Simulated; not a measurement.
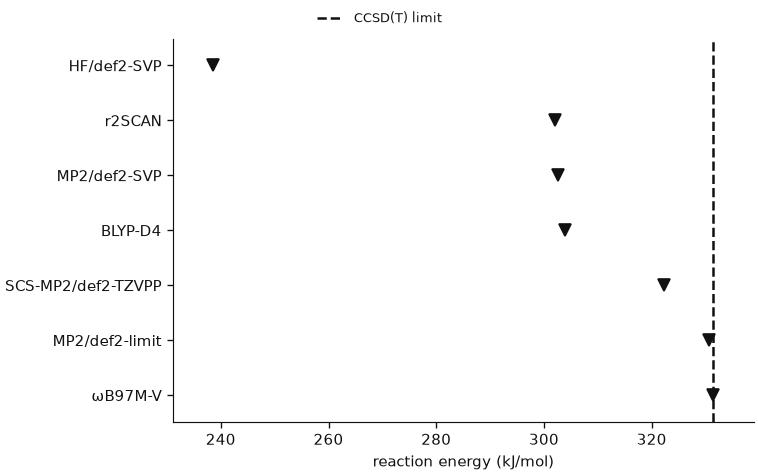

Electronic reaction energy of Si₂H₆O (O[SiH2][SiH3]) → SiH₃ ([SiH3]) [doublet] + SiH₃O (O[SiH2]) [doublet] (SMILES in brackets) at several levels (functionals in def2-TZVPP unless a basis is named), isolated molecules at PBE0-D4 triple-zeta geometries, minima by their frequencies, no zero-point or thermal terms. The line is frozen-core CCSD(T) at the basis limit (MP2 extrapolated from triple and quadruple zeta, plus CCSD(T) less MP2 in a smaller set). No dispersion term is added to r2SCAN. The distance of HF/def2-SVP, MP2/def2-SVP and SCS-MP2/def2-TZVPP to the limit includes basis error. The limit lies 11.7 kJ/mol from CCSD(T)/def2-TZVPP, so the line itself is uncertain by a part of that.

What range do the values span, the line included?

From 238.6 kJ/mol (HF/def2-SVP) to 331.5 kJ/mol (CCSD(T) limit).

Give the values.

| level | kJ/mol | less CCSD(T) limit |
| --- | --- | --- |
| HF/def2-SVP | 238.6 | −92.9 |
| r2SCAN | 302.0 | −29.4 |
| MP2/def2-SVP | 302.7 | −28.8 |
| BLYP-D4 | 303.9 | −27.6 |
| SCS-MP2/def2-TZVPP | 322.2 | −9.2 |
| MP2/def2-limit | 330.6 | −0.8 |
| ωB97M-V | 331.3 | −0.2 |
| CCSD(T) limit | 331.5 | 0.0 |
